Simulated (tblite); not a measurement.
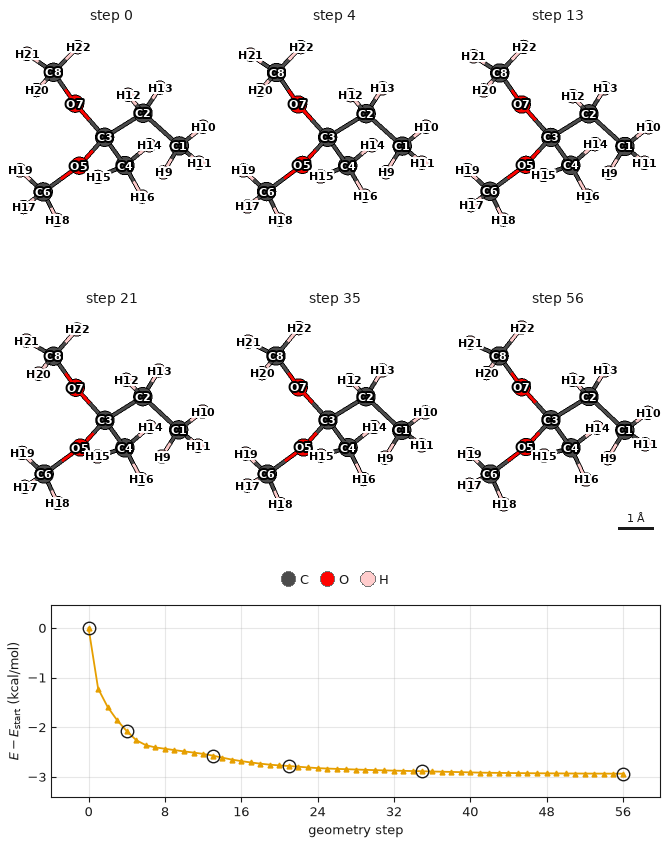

Frames of a relaxation of C6H14O2, marked on the history of the run. Style: ball-and-stick. Shown at a tilt.

Computed with GFN2-xTB geometry optimisation, gas phase (tblite 0.8.0). 

**Describe the path.**

The largest move after the best rigid fit is that of H21, 0.19 Å. By element the largest moves are H 0.19 Å, C 0.06 Å, O 0.05 Å. Some distances before and after: C3–O7 1.448 → 1.418 Å, C3–O5 1.441 → 1.414 Å, C1–C2 1.540 → 1.523 Å, O7–C8 1.427 → 1.412 Å. Among the angles between lasting bonds that change: C3–C2–H13 111.0° → 108.0°, C1–C2–H12 105.7° → 108.7°, C2–C3–O5 108.0° → 105.4°. Over 56 geometry steps the energy falls by 2.93 kcal/mol. Cost: 0.38 s on 1 thread of Arm Neoverse V1 (shared host). From step 0 to 4: O5 moves most (0.04 Å), energy −2.08 kcal/mol. From step 4 to 13: H21 moves most (0.06 Å), energy −0.49 kcal/mol. From step 13 to 21: H atoms move most (0.06 Å), energy −0.21 kcal/mol. From step 21 to 35: H22 moves most (0.06 Å), energy −0.11 kcal/mol. From step 35 to 56: H19 moves most (0.05 Å), energy −0.05 kcal/mol.

```
step  E − E(0), kcal/mol
   0                0.00
   1               -1.22
   2               -1.59
   3               -1.86
   4               -2.08
   5               -2.26
   6               -2.36
   7               -2.40
   8               -2.43
   9               -2.46
  10               -2.48
  12               -2.53
  15               -2.65
  17               -2.71
  20               -2.77
  22               -2.79
  25               -2.83
  27               -2.84
  29               -2.86
  32               -2.87
  34               -2.88
  37               -2.89
  39               -2.90
  41               -2.91
  44               -2.92
  46               -2.92
  49               -2.93
  51               -2.93
  54               -2.93
  56               -2.93
```
